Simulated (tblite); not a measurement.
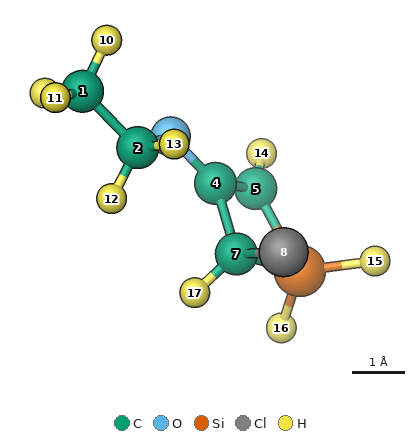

*The structure as given in the input (ball-and-stick view, seen at a tilt; atoms are numbered from 1 in the order of the input).*

Bond lengths as drawn: C–C 1.36 to 1.58 Å, C–Cl 1.77 Å, C–H 1.08 to 1.11 Å, C–O 1.30 to 1.41 Å, C–Si 1.85 to 1.88 Å and H–Si 1.49 Å.

## Geometry relaxation of C₅H₉ClOSi

System: C₅H₉ClOSi.
Method: GFN2-xTB geometry optimisation, gas phase (tblite 0.8.0).

It belongs to a series of runs on one base structure; here: H on C replaced by OC2H5.

Input file
```
{"job": {"kind": "relax", "xc": "GFN2-xTB", "basis": "xTB"}, "charge": 0, "multiplicity": 1}
C      2.861200    -0.063100     0.916800
C      1.541200    -0.338200     0.187400
O      0.611600     0.641600     0.594600
C     -0.587000     0.480600     0.127900
C     -1.706100     1.225800     0.320900
Si    -2.867200     0.209100    -0.703400
C     -1.217000    -0.685300    -0.741400
Cl    -0.748900    -0.859000    -2.443000
H      2.713200    -0.092300     2.004000
H      3.216100     0.940200     0.675600
H      3.612700    -0.795900     0.641600
H      1.194000    -1.349500     0.471700
H      1.713100    -0.291500    -0.873800
H     -1.841100     2.153900     0.862300
H     -3.323200     0.928600    -1.923700
H     -3.936100    -0.425400     0.124400
H     -1.243500    -1.667500    -0.251800
```

The first line tells a small driver script what to run in tblite; the rest is the geometry in Å.

Launch command:
```bash
OMP_NUM_THREADS=1 python <driver script> task.json out
```

Log
```
step      E/eV     max force
  0    -695.86095    3.330
  1    -696.03044    1.114
  2    -696.10003    0.877
  3    -696.16626    0.772
  4    -696.21903    0.550
  5    -696.25895    0.372
  6    -696.27762    0.273
  7    -696.29107    0.357
  8    -696.30093    0.322
  9    -696.30934    0.183
 10    -696.31553    0.166
 11    -696.32011    0.146
 12    -696.32369    0.158
 13    -696.32640    0.144
 14    -696.32819    0.110
 15    -696.32916    0.073
 16    -696.32974    0.066
 17    -696.33025    0.063
 18    -696.33070    0.060
 19    -696.33101    0.037
 20    -696.33121    0.026
 21    -696.33135    0.024
 22    -696.33145    0.022
 23    -696.33153    0.019
 24    -696.33160    0.019
 25    -696.33166    0.024
 26    -696.33172    0.022
 27    -696.33177    0.018
 28    -696.33181    0.016
 29    -696.33184    0.010
```

Trajectory as extended XYZ (Å, eV, eV/Å), 6 of the 30 frames kept, from step=0 to step=29
```
17
Properties=species:S:1:pos:R:3:forces:R:3 step=0 energy=-695.86095
C     2.8612   -0.0631    0.9168   -0.1650   0.2630   0.3100
C     1.5412   -0.3382    0.1874    0.9340  -0.4030   1.0250
O     0.6116    0.6416    0.5946    0.9610  -0.1140   0.1340
C    -0.5870    0.4806    0.1279   -3.0230  -0.6450  -1.2390
C    -1.7061    1.2258    0.3209    0.3900   0.5290   0.2120
Si   -2.8672    0.2091   -0.7034   -1.6360   1.0080   0.4160
C    -1.2170   -0.6853   -0.7414    0.5910   0.0830   0.8620
Cl   -0.7489   -0.8590   -2.4430    0.7210  -0.1590  -0.0620
H     2.7132   -0.0923    2.0040   -0.0230  -0.0910  -0.3180
H     3.2161    0.9402    0.6756   -0.0060  -0.1590  -0.0770
H     3.6127   -0.7959    0.6416   -0.0310   0.0130  -0.0460
H     1.1940   -1.3495    0.4717   -0.0500   0.2510  -0.1850
H     1.7131   -0.2915   -0.8738   -0.0690  -0.0210  -0.6350
H    -1.8411    2.1539    0.8623    0.4230  -0.2340   0.0740
H    -3.3232    0.9286   -1.9237    0.1100  -0.5530   0.3160
H    -3.9361   -0.4254    0.1244    0.2940   0.0740  -0.5100
H    -1.2435   -1.6675   -0.2518    0.5810   0.1590  -0.2750
17
Properties=species:S:1:pos:R:3:forces:R:3 step=6 energy=-696.27762
C     2.8632   -0.0508    0.9305   -0.1800  -0.0080  -0.0690
C     1.5611   -0.3522    0.1917   -0.0590  -0.0610   0.0290
O     0.5618    0.5962    0.5440    0.1570   0.1640   0.1160
C    -0.6813    0.4505    0.0837    0.0120   0.0020  -0.0560
C    -1.7188    1.2842    0.3205    0.0340   0.0370   0.0990
Si   -2.9592    0.3068   -0.6396   -0.0400  -0.2410  -0.1120
C    -1.2821   -0.6726   -0.7280    0.2500   0.0190   0.0260
Cl   -0.6258   -0.8671   -2.3951    0.1090   0.1270   0.1300
H     2.7105   -0.1020    2.0086    0.0000   0.0510  -0.1260
H     3.2246    0.9408    0.6648   -0.0510  -0.0490   0.0620
H     3.6131   -0.7879    0.6429   -0.0980   0.0780   0.0310
H     1.2006   -1.3503    0.4586    0.0540  -0.1600  -0.0160
H     1.7169   -0.3103   -0.8888    0.0840  -0.0550  -0.1270
H    -1.7444    2.1742    0.9157    0.2430   0.0860   0.0910
H    -3.3373    0.8602   -1.9283   -0.1450  -0.0700  -0.0910
H    -3.9663   -0.4501    0.0838   -0.2040  -0.0400  -0.0110
H    -1.1435   -1.6576   -0.2750   -0.1650   0.1180   0.0250
17
Properties=species:S:1:pos:R:3:forces:R:3 step=12 energy=-696.32369
C     2.8432   -0.0500    0.9219   -0.0110  -0.0100  -0.0050
C     1.5543   -0.3660    0.1800   -0.0400   0.0210   0.0040
O     0.5729    0.6010    0.5377    0.0660   0.0370   0.0220
C    -0.6765    0.4659    0.0904   -0.0140  -0.0920  -0.0150
C    -1.7206    1.2902    0.3341    0.1520  -0.0010   0.0430
Si   -2.9644    0.2914   -0.6365    0.0900   0.0440   0.0280
C    -1.2615   -0.6533   -0.7199   -0.0900  -0.0830  -0.0950
Cl   -0.5573   -0.8318   -2.3651    0.0350   0.0520   0.0770
H     2.6925   -0.0928    1.9962   -0.0640  -0.0080   0.0300
H     3.2026    0.9419    0.6667   -0.0420   0.0410  -0.0440
H     3.5956   -0.7800    0.6426    0.0640  -0.0310  -0.0030
H     1.2084   -1.3733    0.4463   -0.0380   0.0240  -0.0100
H     1.7259   -0.3310   -0.9014   -0.0120  -0.0110  -0.0350
H    -1.6678    2.1802    0.9348   -0.0900   0.0270   0.0010
H    -3.3778    0.8129   -1.9357   -0.0290  -0.0610   0.0250
H    -4.0129   -0.4560    0.0594    0.0310   0.0310  -0.0390
H    -1.1637   -1.6373   -0.2614   -0.0080   0.0210   0.0140
17
Properties=species:S:1:pos:R:3:forces:R:3 step=17 energy=-696.33025
C     2.8404   -0.0520    0.9196    0.0010  -0.0040  -0.0060
C     1.5543   -0.3684    0.1754    0.0010  -0.0260  -0.0260
O     0.5810    0.6025    0.5346    0.0040  -0.0220  -0.0220
C    -0.6696    0.4581    0.0942   -0.0020   0.0490   0.0400
C    -1.7061    1.2895    0.3415   -0.0500   0.0150  -0.0030
Si   -2.9544    0.2989   -0.6308    0.0010   0.0170  -0.0040
C    -1.2614   -0.6559   -0.7221    0.0090   0.0200   0.0540
Cl   -0.5364   -0.8160   -2.3522    0.0210  -0.0060  -0.0160
H     2.6772   -0.0923    1.9932   -0.0130  -0.0050   0.0000
H     3.1877    0.9441    0.6601   -0.0060   0.0030  -0.0090
H     3.6000   -0.7785    0.6451    0.0230   0.0110   0.0180
H     1.2002   -1.3722    0.4422   -0.0170  -0.0030  -0.0040
H     1.7242   -0.3365   -0.9073    0.0010  -0.0050  -0.0020
H    -1.6689    2.1841    0.9375   -0.0080  -0.0170  -0.0050
H    -3.3904    0.7921   -1.9317    0.0060  -0.0030  -0.0120
H    -4.0120   -0.4489    0.0477    0.0230   0.0080   0.0200
H    -1.1727   -1.6365   -0.2569    0.0060  -0.0340  -0.0250
17
Properties=species:S:1:pos:R:3:forces:R:3 step=23 energy=-696.33153
C     2.8390   -0.0539    0.9176   -0.0100  -0.0010  -0.0020
C     1.5539   -0.3731    0.1709    0.0040   0.0010   0.0010
O     0.5841    0.6029    0.5315   -0.0060  -0.0110  -0.0050
C    -0.6700    0.4608    0.1009    0.0070  -0.0060  -0.0140
C    -1.7084    1.2919    0.3441    0.0050  -0.0070   0.0020
Si   -2.9522    0.3010   -0.6324   -0.0040   0.0000   0.0050
C    -1.2596   -0.6541   -0.7162    0.0100   0.0010  -0.0080
Cl   -0.5282   -0.8118   -2.3468    0.0030   0.0110  -0.0030
H     2.6694   -0.0928    1.9908    0.0000   0.0040  -0.0120
H     3.1811    0.9442    0.6565   -0.0090  -0.0130   0.0050
H     3.6071   -0.7750    0.6508   -0.0150   0.0100   0.0050
H     1.1941   -1.3749    0.4387    0.0040   0.0050  -0.0060
H     1.7243   -0.3413   -0.9117   -0.0030  -0.0070   0.0080
H    -1.6740    2.1863    0.9396   -0.0050   0.0040   0.0000
H    -3.3904    0.7871   -1.9353    0.0120   0.0000  -0.0070
H    -4.0055   -0.4450    0.0529    0.0020   0.0000   0.0190
H    -1.1720   -1.6403   -0.2618    0.0040   0.0080   0.0110
17
Properties=species:S:1:pos:R:3:forces:R:3 step=29 energy=-696.33184
C     2.8360   -0.0543    0.9173    0.0010   0.0010   0.0020
C     1.5529   -0.3752    0.1694    0.0000  -0.0010   0.0020
O     0.5841    0.6014    0.5299    0.0000   0.0060   0.0000
C    -0.6698    0.4615    0.0994   -0.0010  -0.0040  -0.0010
C    -1.7086    1.2911    0.3449    0.0040   0.0050  -0.0050
Si   -2.9520    0.3007   -0.6317    0.0030  -0.0080  -0.0010
C    -1.2583   -0.6530   -0.7176    0.0020   0.0000  -0.0050
Cl   -0.5243   -0.8067   -2.3474   -0.0070   0.0000   0.0020
H     2.6653   -0.0918    1.9899   -0.0050   0.0000   0.0010
H     3.1766    0.9438    0.6560   -0.0020   0.0030   0.0000
H     3.6057   -0.7737    0.6527   -0.0030  -0.0040  -0.0010
H     1.1933   -1.3768    0.4361   -0.0030  -0.0050   0.0060
H     1.7240   -0.3450   -0.9128    0.0010   0.0040  -0.0040
H    -1.6764    2.1862    0.9393    0.0040   0.0040   0.0060
H    -3.3848    0.7848   -1.9375    0.0000  -0.0060   0.0040
H    -4.0015   -0.4432    0.0625    0.0010   0.0040   0.0010
H    -1.1691   -1.6379   -0.2602    0.0040   0.0010  -0.0090
```

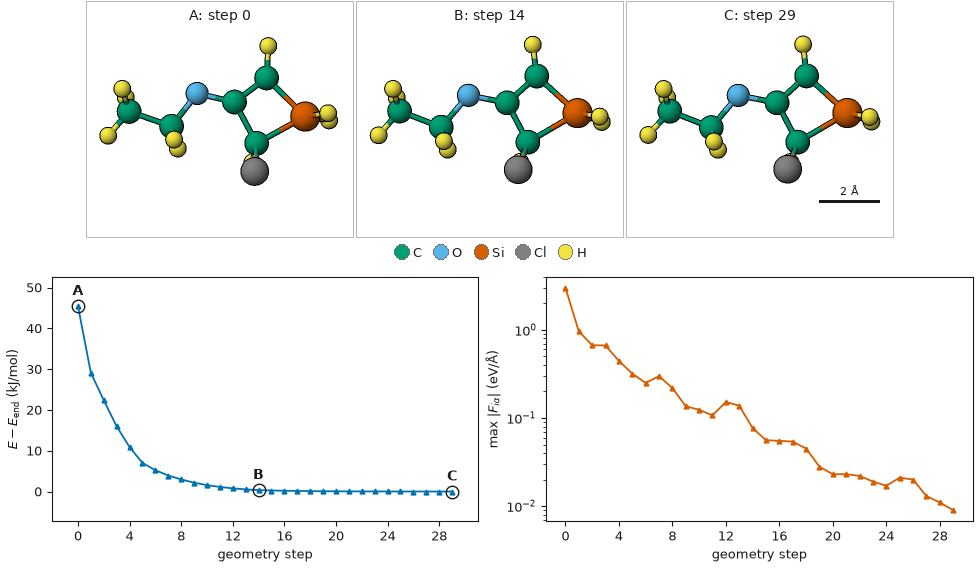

*Frames of the relaxation (ball-and-stick view, seen at a tilt) above the curves, on which the letters mark them (steps are counted from 0).*

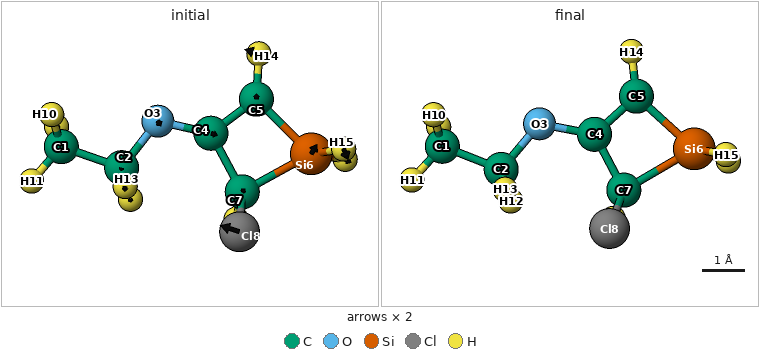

*Before (left) and after (right) the relaxation, at one scale (ball-and-stick view, seen at a tilt). The black arrows give the displacements, magnified 2 times.*

The largest move after the best rigid fit is that of Cl8, 0.25 Å. By element the largest moves are Cl 0.25 Å, H 0.18 Å, Si 0.14 Å, C 0.09 Å, O 0.08 Å. Among the contacts that change: C4–C7 1.585 → 1.502 Å, Si6–C7 1.877 → 1.946 Å, O3–C4 1.296 → 1.333 Å, Si6–H15 1.488 → 1.458 Å. Among the angles that change: Si6–C7–Cl8 107.3° → 116.0°, C5–Si6–H16 112.0° → 120.0°, C5–Si6–H15 112.3° → 119.4°. The energy falls by 45.4 kJ/mol in 29 geometry steps. The largest force component goes from 3 to 0.009 eV/Å. (Atoms are counted from 1 in the order of the input.)

Key numbers

| quantity | value |
| --- | --- |
| outcome | converged |
| total energy | −696.3318 eV |
| hardware | 1 CPU thread, shared host |
| peak memory | 0.18 GiB |

The GFN2-xTB geometry optimisation behind this (17 atoms in its input) needed 0.26 s (wall time) on one thread of Arm Neoverse V1. The machine was shared with other jobs.
